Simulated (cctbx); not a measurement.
# What bonding does to the structure factors of MgTl

MgTl, cubic, space group Pm3̄m (No. 221), with a = 3.685 Å. Static structure factors of the conventional cell, from a density by PBE in GPAW (a 450 eV cutoff and 6 × 6 × 6 k-points), are set against those of free spherical atoms at the same places. The geometry is the one relaxed with PBE. The right panel gives the relative changes of the structure factors for X-rays and for electrons, without the weakest reflections.

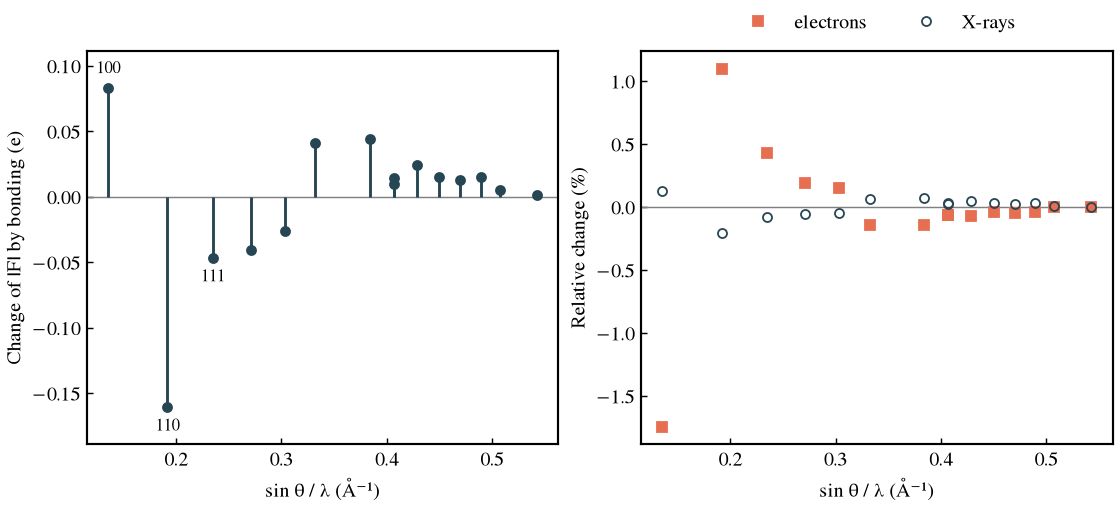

Among the reflections shown the largest change is on 110: |F| goes from 78.32 to 78.16 e, a change of −0.2 %. Past 0.33 Å⁻¹ no reflection shown changes by more than 0.05 e. Bonding rearranges the outer electrons, which are spread out and therefore scatter to small angles alone. Electrons feel the nuclei and the electrons together, and at low angles the two nearly cancel, so the same change of density weighs more: for electrons the structure factor of 100 changes by −1.7 %, for X-rays by 0.1 %.

| reflection | d (Å) | free atoms (e) | crystal (e) | change (e) |
| --- | --- | --- | --- | --- |
| 100 | 3.685 | 64.25 | 64.33 | 0.083 |
| 110 | 2.606 | 78.32 | 78.16 | −0.161 |
| 111 | 2.128 | 57.72 | 57.67 | −0.047 |
| 200 | 1.843 | 70.88 | 70.84 | −0.041 |
| 210 | 1.648 | 53.31 | 53.28 | −0.026 |
| 211 | 1.504 | 65.59 | 65.63 | 0.041 |
| 220 | 1.303 | 61.46 | 61.50 | 0.044 |
| 221 | 1.228 | 47.52 | 47.53 | 0.014 |

Whether MgTl takes this structure at room conditions isn't tested here.

Unless a measurement is named, the values are calculated.

Wall times in the study that this comes from, which may hold more runs than are used here (MgTl), on shared hosts:

| program | run | level | atoms | k-mesh | cutoff | hardware | wall time |
| --- | --- | --- | --- | --- | --- | --- | --- |
| GPAW | SCF and density | PBE | 2 | 6×6×6 | 450 eV | 4 MPI ranks of Arm Neoverse N1 | 7.5 s |
| cctbx | structure factors | – | – | – | – | 1 thread of Arm Neoverse N1 | 0.39 s |

Each time is that of one step. Some steps read the files of earlier runs, which need not all be listed here.
